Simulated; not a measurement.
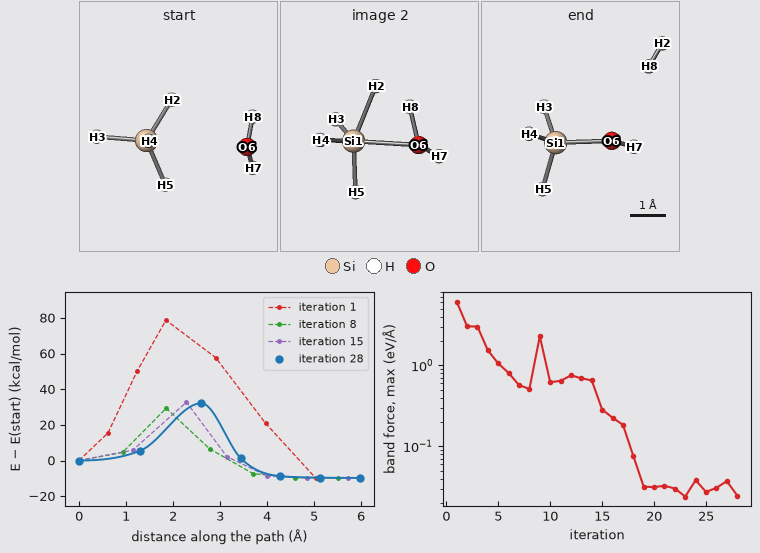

A nudged-elastic-band calculation for SiH$_{6}$O, made up of SiH4 and H2O. Images are numbered from 0 (start) to 6 (end). The plot follows the band through its iterations. Style: ball-and-stick. Shown at a tilt.

Computed with RKS PBE-D4/def2-SVP. Settings: 5 movable images; climbing image; force threshold 0.03 eV/Å; iteration limit 60; starting path through a guess of the saddle point.

Q: Judge this run.

A: The result is final at these settings. The band converged in 28 iterations. The largest component of the band force went from 6.2 to 0.025 eV/Å. The climbing image converged on the top of the path. Its vibrational analysis gives one imaginary mode (1113i cm⁻¹), as a transition state must have. The first iteration put the highest image at 78.7 kcal/mol. The energy climbs by 32.1 kcal/mol to image 2 and then falls by 41.8 kcal/mol, so the end point sits at −9.8 kcal/mol.

Limits of the set-up: the start holds two separate molecules, 2.6 Å apart at their closest, whose relative position is a soft coordinate.

The run took 2.2 min on 1 thread of Arm Neoverse V2, on a shared host, peak memory 0.1 GiB.
